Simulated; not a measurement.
# Transmission over the surface Brillouin zone: Pt(111) / one layer of Os(0001) / Pt(111)

Electrons pass Pt(111) / one layer of Os(0001) / Pt(111) along the stacking direction (LDA). Each point is one wave vector in the plane, which is kept on the way through; one spin is counted, at 0.01 eV from the Fermi level. The mesh has 30 × 30 points. All parts share one lattice in the plane, so those that would have another are stretched or squeezed there. The atoms stand where they were built, without relaxation. Spin–orbit coupling is left out.

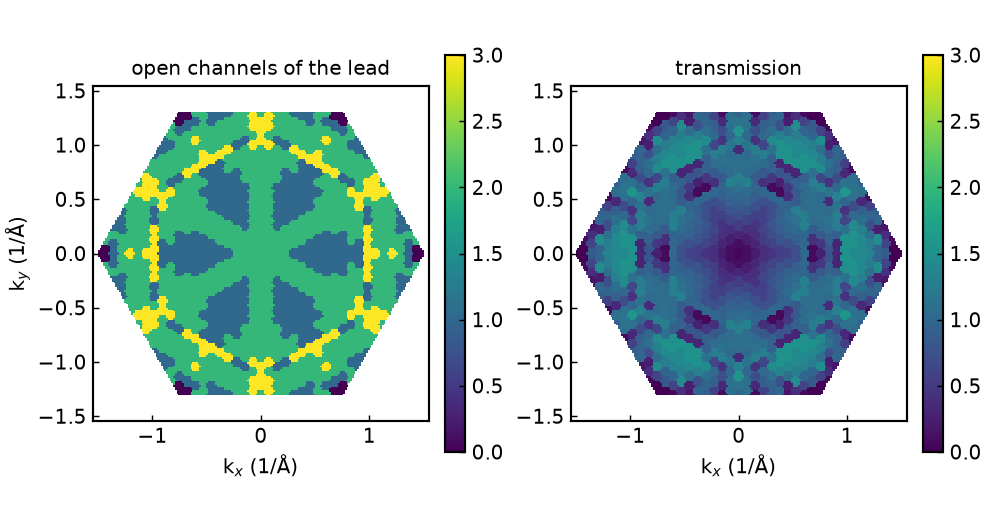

Averaged over the zone the lead offers 1.80 channels a cell and 0.88 passes, 49 %.

Values given without a source come from calculations.

Cost of the run (SCF and transmission, LDA, OsPt8, 9 atoms, k-mesh 15×15×2, cutoff 420 eV): 1.9 min of wall time on 4 threads of Intel Xeon Platinum 8375C at 2.90GHz (Ice Lake), shared host.
